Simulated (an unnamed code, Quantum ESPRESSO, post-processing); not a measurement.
# honeycomb PN, layer by layer, part 5 of 7

What does each added layer of honeycomb PN bring in screening, and what does it do to the gap?

Quantum ESPRESSO 7.5; plane-wave DFT, PBE, GBRV ultrasoft pseudopotentials; geometry by the unnamed code with PAW datasets.

So far. Step 7 (Bands along a path, 1 layer: no field): Along this path the valence top lies between K and Γ and the conduction bottom at M. Step 13 (Electrostatic potential, 2 layers): The slope in the vacuum is 0.100 eV/Å for an applied 0.10 V/Å, as it should be.

## 14. Band structure, 2 layers: no field

n2.f0.bands.in reads:

```
&control
  prefix = 'n2.f0.bands'
  outdir = './out'
  pseudo_dir = './pseudo'
  calculation = 'bands'
  tefield = .true.
  dipfield = .true.
/
&system
  ibrav = 0
  nat = 4
  ntyp = 2
  ecutwfc = 40
  ecutrho = 200
  occupations = 'smearing'
  smearing = 'fd'
  degauss = 0.004
  edir = 3
  emaxpos = 0.97
  eopreg = 0.04
  eamp = 0.0
  nbnd = 14
/
&electrons
  conv_thr = 1e-07
  mixing_beta = 0.4
  electron_maxstep = 120
  mixing_mode = 'local-TF'
/
ATOMIC_SPECIES
  N   14.0070  n_pbe_v1.2.uspp.F.UPF
  P   30.9738  p_pbe_v1.5.uspp.F.UPF
CELL_PARAMETERS angstrom
  2.71350163012443 0.00000000000000 -0.00000000000000
  -1.35675081506221 2.34996134489824 -0.00000000000000
  -0.00000000000000 -0.00000000000000 22.02000000000000
ATOMIC_POSITIONS crystal
  N   0.666666666667 0.333333333333 0.377788579516
  P   0.333333333333 0.666666666667 0.417284122501
  N   0.333333333333 0.666666666667 0.582742353144
  P   0.666666666667 0.333333333333 0.622184944838
K_POINTS crystal_b
4
  0.0000000000 0.0000000000 0.0000000000 12
  0.5000000000 0.0000000000 0.0000000000 12
  0.3333333333 0.3333333333 0.0000000000 12
  0.0000000000 0.0000000000 0.0000000000 1
```

Launch:

```sh
cp -r out/n2.f0.save out/n2.f0.bands.save
cp out/n2.f0.xml out/n2.f0.bands.xml
OMP_NUM_THREADS=1 mpirun -n 2 pw.x -nk 2 -in n2.f0.bands.in > n2.f0.bands.out
```

What it wrote:

```text
[banner, memory and clock lines left out]
Program PWSCF v.7.5 starts

          URL

     Presently no symmetry can be used with electric field

     Atomic positions and unit cell read from directory:
     ./out/n2.f0.bands.save/

     G-vector sticks info

     bravais-lattice index     =            0
     lattice parameter (alat)  =       5.1278  a.u.
     unit-cell volume          =     947.5556 (a.u.)^3
     number of atoms/cell      =            4
     number of atomic types    =            2
     number of electrons       =        20.00
     number of Kohn-Sham states=           14
     kinetic-energy cutoff     =      40.0000  Ry
     charge density cutoff     =     200.0000  Ry
     Exchange-correlation=  SLA  PW   PBX  PBC
                           (   1   4   3   4   0   0   0)

     celldm(1)=   5.127775  celldm(2)=   0.000000  celldm(3)=   0.000000
     celldm(4)=   0.000000  celldm(5)=   0.000000  celldm(6)=   0.000000

     crystal axes: (cart. coord. in units of alat)
               a(1) = (   1.000000   0.000000  -0.000000 )
               a(2) = (  -0.500000   0.866025  -0.000000 )
               a(3) = (  -0.000000  -0.000000   8.114976 )

     reciprocal axes: (cart. coord. in units 2 pi/alat)
               b(1) = (  1.000000  0.577350  0.000000 )
               b(2) = (  0.000000  1.154701  0.000000 )
               b(3) = (  0.000000  0.000000  0.123229 )

     PseudoPot. # 1 for N  read from file:
     ./pseudo/n_pbe_v1.2.uspp.F.UPF
     Pseudo is Ultrasoft + core correction, Zval =  5.0
     Generated by new atomic code, or converted to UPF format
     Using radial grid of  729 points,  4 beta functions with:
                l(1) =   0
                l(2) =   0
                l(3) =   1
                l(4) =   1
     Q(r) pseudized with  8 coefficients,  rinner =    0.900   0.900   0.900

     PseudoPot. # 2 for P  read from file:
     ./pseudo/p_pbe_v1.5.uspp.F.UPF
     Pseudo is Ultrasoft + core correction, Zval =  5.0
     Generated by new atomic code, or converted to UPF format
     Using radial grid of  903 points,  6 beta functions with:
                l(1) =   0
                l(2) =   0
                l(3) =   1
                l(4) =   1
                l(5) =   2
                l(6) =   2
     Q(r) pseudized with  8 coefficients,  rinner =    1.300   1.300   1.300
                                                       1.300   1.300

     atomic species   valence    mass     pseudopotential
     N                 5.00    14.00700     N ( 1.00)
     P                 5.00    30.97380     P ( 1.00)

     No symmetry found

   Cartesian axes

     site n.     atom                  positions (alat units)
         1        N      tau(   1) = (   0.5000000   0.2886751   3.0657452  )
         2        P      tau(   2) = (  -0.0000000   0.5773503   3.3862505  )
         3        N      tau(   3) = (  -0.0000000   0.5773503   4.7289401  )
         4        P      tau(   4) = (   0.5000000   0.2886751   5.0490158  )

     number of k points=    37  Fermi-Dirac smearing, width (Ry)=  0.0040
                       cart. coord. in units 2pi/alat
        k(    1) = (   0.0000000   0.0000000   0.0000000), wk =   0.0540541
        k(    2) = (   0.0416667   0.0240563   0.0000000), wk =   0.0540541
        k(    3) = (   0.0833333   0.0481125   0.0000000), wk =   0.0540541
        k(    4) = (   0.1250000   0.0721688   0.0000000), wk =   0.0540541
        k(    5) = (   0.1666667   0.0962250   0.0000000), wk =   0.0540541
        k(    6) = (   0.2083333   0.1202813   0.0000000), wk =   0.0540541
        k(    7) = (   0.2500000   0.1443376   0.0000000), wk =   0.0540541
        k(    8) = (   0.2916667   0.1683938   0.0000000), wk =   0.0540541
        k(    9) = (   0.3333333   0.1924501   0.0000000), wk =   0.0540541
        k(   10) = (   0.3750000   0.2165064   0.0000000), wk =   0.0540541
        k(   11) = (   0.4166667   0.2405626   0.0000000), wk =   0.0540541
        k(   12) = (   0.4583333   0.2646189   0.0000000), wk =   0.0540541
        k(   13) = (   0.5000000   0.2886751   0.0000000), wk =   0.0540541
        k(   14) = (   0.4861111   0.3127314   0.0000000), wk =   0.0540541
        k(   15) = (   0.4722222   0.3367877   0.0000000), wk =   0.0540541
        k(   16) = (   0.4583333   0.3608439   0.0000000), wk =   0.0540541
        k(   17) = (   0.4444444   0.3849002   0.0000000), wk =   0.0540541
        k(   18) = (   0.4305556   0.4089564   0.0000000), wk =   0.0540541
        k(   19) = (   0.4166667   0.4330127   0.0000000), wk =   0.0540541
        k(   20) = (   0.4027778   0.4570690   0.0000000), wk =   0.0540541
        k(   21) = (   0.3888889   0.4811252   0.0000000), wk =   0.0540541
        k(   22) = (   0.3750000   0.5051815   0.0000000), wk =   0.0540541
        k(   23) = (   0.3611111   0.5292377   0.0000000), wk =   0.0540541
        k(   24) = (   0.3472222   0.5532940   0.0000000), wk =   0.0540541
        k(   25) = (   0.3333333   0.5773503   0.0000000), wk =   0.0540541
        k(   26) = (   0.3055556   0.5292377   0.0000000), wk =   0.0540541
        k(   27) = (   0.2777778   0.4811252   0.0000000), wk =   0.0540541
        k(   28) = (   0.2500000   0.4330127   0.0000000), wk =   0.0540541
        k(   29) = (   0.2222222   0.3849002   0.0000000), wk =   0.0540541
        k(   30) = (   0.1944444   0.3367877   0.0000000), wk =   0.0540541
        k(   31) = (   0.1666667   0.2886751   0.0000000), wk =   0.0540541
        k(   32) = (   0.1388889   0.2405626   0.0000000), wk =   0.0540541
        k(   33) = (   0.1111111   0.1924501   0.0000000), wk =   0.0540541
        k(   34) = (   0.0833333   0.1443376   0.0000000), wk =   0.0540541
        k(   35) = (   0.0555556   0.0962250   0.0000000), wk =   0.0540541
        k(   36) = (   0.0277778   0.0481125   0.0000000), wk =   0.0540541
        k(   37) = (   0.0000000   0.0000000   0.0000000), wk =   0.0540541

     Dense  grid:    45271 G-vectors     FFT dimensions: (  24,  24, 192)

     Smooth grid:    32441 G-vectors     FFT dimensions: (  24,  24, 180)

     The potential is recalculated from file :
     ./out/n2.f0.bands.save/charge-density

     negative rho (up, down):  2.596E-04 0.000E+00

     Adding external electric field

     Computed dipole along edir(3) :
        Dipole                0.1017 Ry au,          0.2586 Debye
        Dipole field          0.0013 Ry au,

        Potential amp.       -0.1078 Ry
        Total length         39.9473 bohr

     Starting wfcs are   16 randomized atomic wfcs

     Band Structure Calculation
     Davidson diagonalization with overlap
     c_bands:  1 eigenvalues not converged

     ethr =  5.00E-10,  avg # of iterations = 78.4

     End of band structure calculation

          k = 0.0000 0.0000 0.0000 (  4019 PWs)   bands (ev):

   -22.1521 -21.3738 -10.4073  -9.5998  -4.8005  -4.8005  -4.0177  -4.0177
    -3.4160  -2.2945   2.3947   3.3525   3.8773   4.4431

          k = 0.0417 0.0241 0.0000 (  4021 PWs)   bands (ev):

   -22.1160 -21.3377 -10.3745  -9.5674  -5.0231  -4.8498  -4.2396  -4.0670
    -3.3613  -2.2472   2.5201   3.4860   3.9292   4.3235

          k = 0.0833 0.0481 0.0000 (  4011 PWs)   bands (ev):

   -22.0081 -21.2298 -10.2779  -9.4724  -5.5986  -4.9898  -4.8142  -4.2071
    -3.2443  -2.1421   2.8079   3.7493   3.9237   4.2290

          k = 0.1250 0.0722 0.0000 (  3999 PWs)   bands (ev):

   -21.8296 -21.0513 -10.1259  -9.3237  -6.3802  -5.5959  -5.2000  -4.4175
    -3.1043  -2.0197   2.9157   3.6632   3.7837   4.5253

          k = 0.1667 0.0962 0.0000 (  4009 PWs)   bands (ev):

   -21.5827 -20.8043  -9.9433  -9.1483  -7.2451  -6.4615  -5.4546  -4.6721
    -2.9512  -1.8945   2.4838   3.2583   3.8989   4.9311

          k = 0.2083 0.1203 0.0000 (  4039 PWs)   bands (ev):

   -21.2709 -20.4924  -9.8225  -9.0454  -8.0347  -7.2530  -5.7281  -4.9458
    -2.7966  -1.7788   1.8744   2.6369   4.1907   5.2639

          k = 0.2500 0.1443 0.0000 (  4055 PWs)   bands (ev):

   -20.8997 -20.1210 -10.0718  -9.3076  -8.4148  -7.6221  -5.9990  -5.2168
    -2.6636  -1.6946   1.2437   2.0018   4.3381   5.3189

          k = 0.2917 0.1684 0.0000 (  4073 PWs)   bands (ev):

   -20.4779 -19.6991 -10.7953 -10.0228  -8.2550  -7.4501  -6.2507  -5.4686
    -2.5910  -1.6773   0.6445   1.4003   4.2349   5.1609

          k = 0.3333 0.1925 0.0000 (  4059 PWs)   bands (ev):

   -20.0200 -19.2411 -11.6511 -10.8753  -7.8557  -7.0503  -6.4704  -5.6884
    -2.6344  -1.7751   0.1287   0.8843   4.0143   4.9134

          k = 0.3750 0.2165 0.0000 (  4071 PWs)   bands (ev):

   -19.5511 -18.7720 -12.4726 -11.6957  -7.3707  -6.6494  -6.5673  -5.8674
    -2.8433  -2.0256  -0.2501   0.5084   3.8233   4.6893

          k = 0.4167 0.2406 0.0000 (  4073 PWs)   bands (ev):

   -19.1153 -18.3360 -13.1746 -12.3974  -6.8710  -6.7812  -6.0704  -5.9992
    -3.1968  -2.4021  -0.4756   0.2859   3.7097   4.5353

          k = 0.4583 0.2646 0.0000 (  4067 PWs)   bands (ev):

   -18.7868 -18.0073 -13.6673 -12.8901  -6.8618  -6.4490  -6.0799  -5.6516
    -3.5636  -2.7803  -0.5832   0.1792   3.6624   4.4521

          k = 0.5000 0.2887 0.0000 (  4070 PWs)   bands (ev):

   -18.6605 -17.8810 -13.8490 -13.0718  -6.8889  -6.2685  -6.1070  -5.4732
    -3.7308  -2.9522  -0.6141   0.1484   3.6516   4.4265

          k = 0.4861 0.3127 0.0000 (  4056 PWs)   bands (ev):

   -18.6525 -17.8730 -13.8387 -13.0615  -6.9882  -6.2431  -6.2025  -5.4434
    -3.7230  -2.9441  -0.5593   0.2031   3.6914   4.4652

          k = 0.4722 0.3368 0.0000 (  4066 PWs)   bands (ev):

   -18.6288 -17.8493 -13.8079 -13.0307  -7.2479  -6.4684  -6.1745  -5.3794
    -3.7000  -2.9205  -0.4114   0.3508   3.8125   4.5834

          k = 0.4583 0.3608 0.0000 (  4066 PWs)   bands (ev):

   -18.5900 -17.8105 -13.7573 -12.9801  -7.6137  -6.8342  -6.1016  -5.3049
    -3.6634  -2.8833  -0.2120   0.5499   4.0185   4.7837

          k = 0.4444 0.3849 0.0000 (  4068 PWs)   bands (ev):

   -18.5373 -17.7577 -13.6880 -12.9108  -8.0464  -7.2672  -6.0208  -5.2232
    -3.6151  -2.8350  -0.0107   0.7508   4.2986   4.7626

          k = 0.4306 0.4090 0.0000 (  4054 PWs)   bands (ev):

   -18.4722 -17.6926 -13.6020 -12.8247  -8.5152  -7.7361  -5.9310  -5.1329
    -3.5578  -2.7785   0.1489   0.9102   4.3719   4.7941

          k = 0.4167 0.4330 0.0000 (  4053 PWs)   bands (ev):

   -18.3971 -17.6175 -13.5020 -12.7247  -8.9943  -8.2154  -5.8318  -5.0336
    -3.4953  -2.7174   0.2393   1.0007   4.1398   4.8806

          k = 0.4028 0.4571 0.0000 (  4045 PWs)   bands (ev):

   -18.3155 -17.5358 -13.3926 -12.6153  -9.4613  -8.6824  -5.7247  -4.9267
    -3.4326  -2.6569   0.2521   1.0139   3.9332   4.6721

          k = 0.3889 0.4811 0.0000 (  4041 PWs)   bands (ev):

   -18.2315 -17.4518 -13.2807 -12.5033  -9.8944  -9.1156  -5.6131  -4.8155
    -3.3759  -2.6031   0.1976   0.9605   3.7842   4.5183

          k = 0.3750 0.5052 0.0000 (  4047 PWs)   bands (ev):

   -18.1512 -17.3714 -13.1764 -12.3990 -10.2703  -9.4916  -5.5031  -4.7062
    -3.3321  -2.5628   0.1020   0.8662   3.6924   4.4197

          k = 0.3611 0.5292 0.0000 (  4023 PWs)   bands (ev):

   -18.0818 -17.3020 -13.0931 -12.3157 -10.5630  -9.7844  -5.4040  -4.6081
    -3.3067  -2.5413  -0.0010   0.7647   3.6460   4.3656

          k = 0.3472 0.5533 0.0000 (  4031 PWs)   bands (ev):

   -18.0326 -17.2528 -13.0438 -12.2664 -10.7471  -9.9685  -5.3302  -4.5353
    -3.2996  -2.5376  -0.0786   0.6882   3.6290   4.3423

          k = 0.3333 0.5774 0.0000 (  4029 PWs)   bands (ev):

   -18.0139 -17.2341 -13.0303 -12.2528 -10.8082 -10.0297  -5.3008  -4.5064
    -3.3012  -2.5407  -0.1075   0.6598   3.6262   4.3368

          k = 0.3056 0.5292 0.0000 (  4031 PWs)   bands (ev):

   -18.1062 -17.3264 -13.0266 -12.2492 -10.6030  -9.8244  -5.4502  -4.6532
    -3.2542  -2.4863   0.0100   0.7751   3.6193   4.3446

          k = 0.2778 0.4811 0.0000 (  4053 PWs)   bands (ev):

   -18.3995 -17.6200 -12.8732 -12.0959 -10.1145  -9.3357  -5.8869  -5.0857
    -3.0724  -2.2893   0.3191   1.0783   3.5848   4.3539

          k = 0.2500 0.4330 0.0000 (  4053 PWs)   bands (ev):

   -18.8582 -18.0788 -12.4832 -11.7061  -9.4765  -8.6974  -6.4829  -5.6790
    -2.8222  -2.0218   0.7319   1.4832   3.5612   4.3807

          k = 0.2222 0.3849 0.0000 (  4041 PWs)   bands (ev):

   -19.4042 -18.6251 -11.8884 -11.1119  -8.7604  -7.9811  -7.1106  -6.3048
    -2.6116  -1.7854   1.1717   1.9171   3.6281   4.4735

          k = 0.1944 0.3368 0.0000 (  4055 PWs)   bands (ev):

   -19.9687 -19.1898 -11.1561 -10.3814  -8.0497  -7.6507  -7.2653  -6.8444
    -2.5121  -1.6445   1.5925   2.3374   3.8325   4.6700

          k = 0.1667 0.2887 0.0000 (  4023 PWs)   bands (ev):

   -20.5058 -19.7271 -10.3872  -9.6177  -8.1723  -7.3731  -7.2117  -6.4334
    -2.5406  -1.6174   1.9872   2.7365   4.1367   4.9373

          k = 0.1389 0.2406 0.0000 (  4043 PWs)   bands (ev):

   -20.9875 -20.2090  -9.8470  -9.0822  -8.2093  -7.4233  -6.5205  -5.7392
    -2.6669  -1.6845   2.3810   3.1349   4.3122   4.5418

          k = 0.1111 0.1925 0.0000 (  4023 PWs)   bands (ev):

   -21.3969 -20.6184  -9.8356  -9.0484  -7.6139  -6.8308  -5.9087  -5.1269
    -2.8434  -1.8091   2.8074   3.5650   3.8850   4.5521

          k = 0.0833 0.1443 0.0000 (  4021 PWs)   bands (ev):

   -21.7233 -20.9449 -10.0411  -9.2414  -6.7125  -5.9282  -5.4195  -4.6372
    -3.0297  -1.9567   3.2272   3.4808   4.0224   4.3949

          k = 0.0556 0.0962 0.0000 (  4011 PWs)   bands (ev):

   -21.9603 -21.1820 -10.2361  -9.4314  -5.8068  -5.0719  -5.0222  -4.2892
    -3.2017  -2.1041   2.9393   3.7769   3.9873   4.1756

          k = 0.0278 0.0481 0.0000 (  4023 PWs)   bands (ev):

   -22.1040 -21.3257 -10.3636  -9.5567  -5.0916  -4.8675  -4.3079  -4.0847
    -3.3456  -2.2332   2.5593   3.5275   3.9461   4.2835

          k = 0.0000 0.0000 0.0000 (  4019 PWs)   bands (ev):

   -22.1521 -21.3738 -10.4073  -9.5998  -4.8005  -4.8005  -4.0177  -4.0177
    -3.4160  -2.2945   2.3947   3.3525   3.8773   4.4431

     XML data file, pseudopotentials, collected wavefunctions

```

This step gave:

* dipole along the normal: 0.05384 e·Å
* valence top, on the run's zero: -1.617 eV
* conduction bottom, on the run's zero: -0.6141 eV
* gap by band count: 1.003 eV

Band numbers count within the set of bands kept for display. The electronic bands at the labelled points (eV, zero at the highest filled level of the SCF mesh; v1 is the highest filled band, c1 the lowest empty one):

| point | v4 | v3 | v2 | v1 | c1 | c2 | c3 | c4 |
| --- | --- | --- | --- | --- | --- | --- | --- | --- |
| Γ | -2.40 | -2.40 | -1.80 | -0.68 | 4.01 | 4.97 | 5.49 | 6.06 |
| M | -4.49 | -3.86 | -2.11 | -1.33 | 1.00 | 1.77 | 5.27 | 6.04 |
| K | -3.68 | -2.89 | -1.68 | -0.92 | 1.51 | 2.28 | 5.24 | 5.95 |
| Γ | -2.40 | -2.40 | -1.80 | -0.68 | 4.01 | 4.97 | 5.49 | 6.06 |

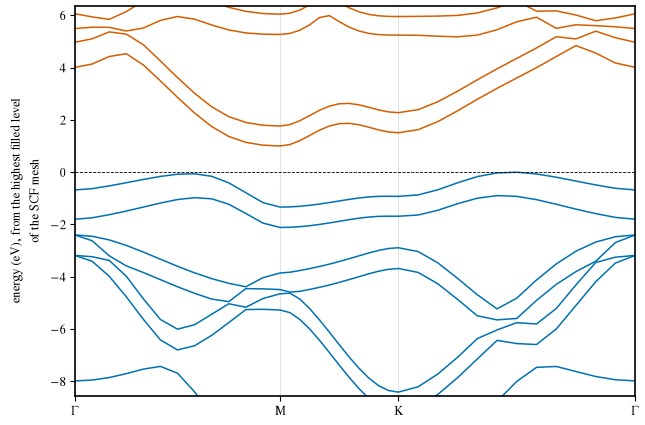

Electronic bands along the path; lines of filled and empty bands in two colours.

Along this path the valence top lies between K and Γ and the conduction bottom at M.

## 15. Polarisability from the dipole between 0 and 0.1 V/A, 2 layers

Numbers from this step:

* polarisability a cell: 3.022 Å³
* sheet polarisability 4πα/A: 5.956 Å

The change of the potential energy, second field less first by z:

| z (Å) | change of the potential energy, second field less first (eV) |
| --- | --- |
| 0 | -0.411 |
| 2 | -0.613 |
| 4 | -0.413 |
| 6 | -0.214 |
| 8 | -0.0701 |
| 10 | -0.0468 |
| 12 | 0.0654 |
| 14 | 0.0973 |
| 16 | 0.196 |
| 18 | 0.392 |
| 20 | 0.592 |

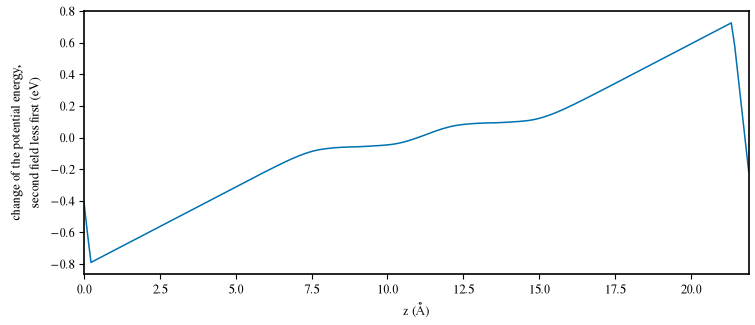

Change of the potential energy, second field less first, plotted against z.

(Continued in part 6 of 7.)

[Logs are printed without paths, hosts, clocks, repeated set-up lines and the standing remarks that a program may print on its own settings, such as how far it seeks lower states.]

[Hosts, paths, dates, database ids (printed as entryN), source tags and the programs' standing remarks are cut or masked in the printed files.]

[Maps of the electrostatic potential energy from the unnamed code leave out the sawtooth potential of an applied field or a dipole correction, so their vacuum need not be flat; planar profiles and work functions include it.]
